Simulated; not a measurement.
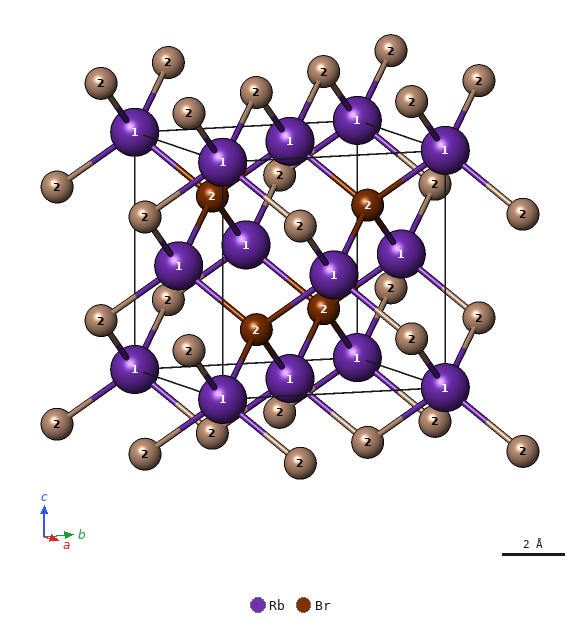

Fig. 1: The input geometry (ball-and-stick view of the cell 4 times as large as that of the calculation, set on its symmetry axes, seen slightly off an axis; neighbours outside the cell are drawn fainter; atoms are numbered from 1 in the order of the input). An atom can appear more than once, as a periodic image. Near neighbours in the periodic cell (some may lie outside the picture): Rb has 4 Br at 3.35 Å; Br has 4 Rb at 3.35 Å.

## Run report: RbBr, single-point calculation

RbBr (F-43m, 2 atoms in the cell), computed with DFT, PBEsol, plane waves, PAW, no spin polarisation.

The structure was built on a prototype by a generator. The geometry comes from this level: r2SCAN. It belongs to a series of runs on one base structure; here: scf.mixing.preconditioner = none. Figures and captions count atoms from 1; the log counts them from 0 in places.

**Input file**
```yaml
crystal:
  lattice:
    - [0.0, 3.8694968646, 3.8694968646]
    - [3.8694968646, 0.0, 3.8694968646]
    - [3.8694968646, 3.8694968646, 0.0]
  atoms:
    - { symbol: Rb, position: [0.0, 0.0, 0.0] }
    - { symbol: Br, position: [0.25, 0.25, 0.25] }
kpoints:
  mp_grid: { grid: [4, 4, 4] }
hamiltonian:
  xc: pbesol
scf:
  occupations: { method: fixed }
  n_extra_bands: 4
  mixing: { preconditioner: none }
output:
  forces: true
  stress: true
  eigenvalues: true
```

Run on 4 threads of Arm Neoverse N1, 112 GiB of memory available, shared host.

Command:
```bash
dft run input.yaml --threads 4 --pin off --max-ram 3686MiB --backend cpu --events-out ev --progress --plain --runs-dir out
```

**The program's output**
```
scf.n_extra_bands = 4 over 8 filled bands (N_el = 16.0): the run solves 12 bands
Engine: dft, aarch64-unknown-linux-gnu
Pseudopotentials: kind: paw
Pseudopotential: Rb, paw, valence charge 9, recommended cutoff 420 eV (normal), Rb.paw
Pseudopotential: Br, paw, valence charge 7, recommended cutoff 420 eV (normal), Br.paw
Functional definition: PBEsol
  exchange = pbesol_x
  correlation = pbesol_c
Crystal: 2 atoms, lattice volume = 115.876 Å³
Basis set: ecut = 420 eV, 2229 PW (Γ), exchange–correlation on 80×80×80 points (8 copies of the dense FFT grid, shifted against one another)
Bands: 12, of which v1, the nominal top of the filled ones, is band 8 counted from 1 (7 counted from 0)
Symmetry: 24 space group operations
Space group: F-43m (ITA 216), of the structure as read, at distance tolerance 4.9e-5 Å
k-points: 8 of 64 (time reversal used)
Non-local potential: Rb, projectors of the file, l = 0: 3, l = 1: 2, l = 2: 2
Non-local potential: Br, projectors of the file, l = 0: 2, l = 1: 2, l = 2: 2
PAW form: soft (Blöchl's): semilocal exchange-correlation on the pseudo side does not see the compensation charge
PAW frozen core: Rb, regenerated for the run's functional, and the local potential with it (the file was generated under x = pbe(κ = 0.804, μ = 0.2195149727645171), c = pbe(β = 0.06672455060314922))
PAW frozen core: Br, regenerated for the run's functional, and the local potential with it (the file was generated under x = pbe(κ = 0.804, μ = 0.2195149727645171), c = pbe(β = 0.06672455060314922))
PAW one-centre angular grid: Rb, 110 points (default); XC on 64 Gauss nodes
PAW one-centre angular grid: Br, 110 points (default); XC on 64 Gauss nodes
Initial density: superposition of atomic densities (neutral atoms: chi_scale 0, normalization atom), corrected by the library's trained network
Initial wavefunctions: pseudopotential atomic-orbital guess
Functional: x = pbesol(κ = 0.804, μ = 0.12345679012345678), c = pbesol(β = 0.046)
SCF iter   1: F=—  HF=-5956.719735 eV  |F-HF|=—  |Δ(HF+E_count)|=         —  Δρ=8.04e-4  dr2=6.19e-4  ethr=1.77e-3  ⟨swp⟩=6.2  Hψ=560  notcnv=0  defer=12
SCF iter   2: F=—  HF=-5956.720365 eV  |F-HF|=—  |Δ(HF+E_count)|=   6.30e-4  Δρ=3.86e-4  dr2=8.55e-5  ethr=3.87e-6  ⟨swp⟩=3.4  Hψ=281  notcnv=0  defer=15
SCF iter   3: F=—  HF=-5956.720487 eV  |F-HF|=—  |Δ(HF+E_count)|=   1.22e-4  Δρ=1.03e-4  dr2=1.01e-5  ethr=5.34e-7  ⟨swp⟩=2.1  Hψ=140  notcnv=0  defer=14
iter 4 did not close the SCF: its close was put off for the readings that it lacked (scf_convergence_deferred on its scf_iter line)
SCF iter   4: F=-5956.720503 eV  HF=-5956.720502 eV  |F-HF|=3.75e-7  |Δ(HF+E_count)|=   1.55e-5  Δρ=9.73e-6  dr2=5.58e-8  ethr=6.29e-8  ⟨swp⟩=2.1  Hψ=151  notcnv=0  defer=15
iter 5 did not close the SCF: its close was put off for the readings that it lacked (scf_convergence_deferred on its scf_iter line)
SCF iter   5: F=-5956.720503 eV  HF=-5956.720503 eV  |F-HF|=4.15e-8  |Δ(HF+E_count)|=   4.08e-7  Δρ=2.65e-6  dr2=4.48e-9  ethr=3.49e-10  ⟨swp⟩=2.0  Hψ=159  notcnv=0  defer=15
SCF iter   6: F=-5956.720503 eV  HF=-5956.720503 eV  |F-HF|=1.02e-9  |Δ(HF+E_count)|=   4.73e-8  Δρ=2.21e-7  dr2=8.56e-11  ethr=2.80e-11  ⟨swp⟩=8.5  Hψ=603  notcnv=0
SCF 1 converged in 6 iterations: F = -5956.720503 eV  dr2 = 8.56e-11
  greatest PAW one-centre occupation: 0.973 electrons in one spin orbital (limit 2), on the Rb atom at site 0 (counted from 0), in its partial waves of l = 0
SCF converged after 6 iterations
Free energy (F): -5956.720503 eV
Harris-Foulkes:  -5956.720503 eV  (|F-HF|=1.02e-9)
Internal energy: -5956.720503 eV  (E = F + TS)
E sigma→0 (E₀):  -5956.720503 eV
Fermi energy:    -1.075109 eV
--- Per-component energies (eV) ---
  E_band       = -142.894434
  E_kinetic    = 326.660246
  E_local      = -1009.402500  (includes V_loc(G=0)·N_el)
  E_nonlocal   = 245.070430
  E_hartree    = 292.610873
  E_xc         = -391.362964
  E_vxc        = -240.760859  (∫ρ·V_xc dr)
  E_paw        = -4772.001387  (= ΣΔE_a)
  E_vpaw       = -49.683561  (= ΣTr[D̂ρ^β])
  E_aug_tail   = -0.000001  (compensation charges beyond the density's cutoff)
  E_ewald      = -648.511140
  E_core_change = 0.215941  (= ΣΔE_core)
  E_smearing   = -0.000000  (= −TS)
  E_closure    = 0.000000  (closes the sum)
  Σ components = -5956.720503   (vs F -5956.720503, Δ=0.00e0)
--- Forces (eV/Å), atoms counted from 1 ---
  atom   1  Rb     0.00000000    -0.00000000     0.00000000
  atom   2  Br    -0.00000000     0.00000000     0.00000000
  max |Σ_I F_I| component: 6.01e-17 eV/Å
--- Stress (GPa, compression-positive) ---
       -0.308179      -0.000000      -0.000000
        0.000000      -0.308179       0.000000
       -0.000000       0.000000      -0.308179
  P = ⅓ Tr σ = -0.3082 GPa (-3.082 kbar)
--- Band table (eV; the first three rows and the last of 8) ---
  k-point 0: bands = ["-25.6320", "-12.9546", "-9.7439", "-9.7439", "-9.7439", "-1.1662", "-1.1662", "-1.1662", "3.0425", "7.0745", "7.0745", "8.0661"]
  k-point 1: bands = ["-25.6309", "-12.9770", "-9.7501", "-9.7501", "-9.7193", "-1.2911", "-1.1420", "-1.1420", "3.8534", "6.7360", "6.7360", "7.1662"]
  k-point 2: bands = ["-25.6298", "-12.9989", "-9.7563", "-9.7563", "-9.6961", "-1.3733", "-1.1189", "-1.1189", "5.2139", "5.4912", "6.7480", "6.7480"]
  k-point 7: bands = ["-25.6291", "-13.0128", "-9.7853", "-9.7743", "-9.6415", "-1.3359", "-1.2165", "-1.0760", "5.0597", "5.6731", "7.2976", "7.4579"]
```

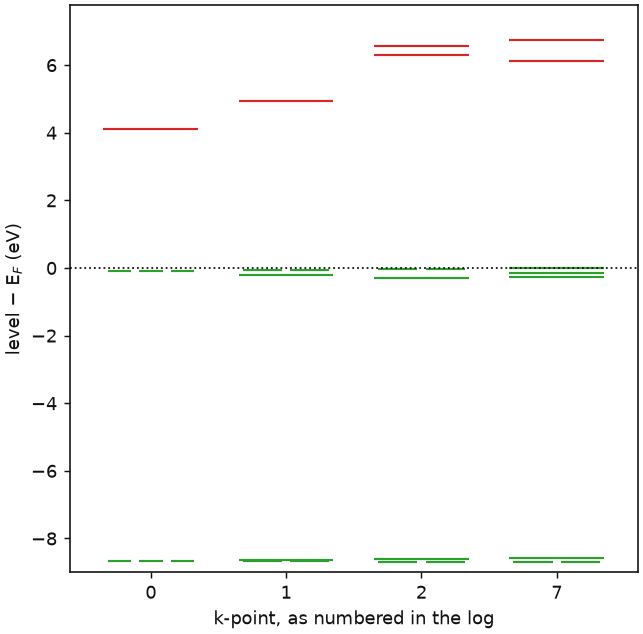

Fig. 2: Kohn–Sham levels near the Fermi level (dotted) at the few k-points that the log prints; levels within 0.02 eV of each other stand side by side. Among these points the highest filled and lowest empty levels are 4.12 eV apart, which is the gap on the mesh.

**Results in brief**

| quantity | value |
| --- | --- |
| outcome | converged |
| space group (tolerance 0.01 Å) | F-43m (216) |
| electrons treated | 16 |
| free energy | −5956.7205 eV |
| Fermi energy | −1.075 eV |
| gap on the k-point mesh | 4.12 eV |
| pressure | −0.31 GPa |
| largest force (length of the vector) | under 0.001 eV/Å |
| wall time | 0.88 s (CPU time 2.5 s) |
| peak memory | 0.34 GiB |

Settings chosen away from the usual ones: scf.mixing.preconditioner = none.
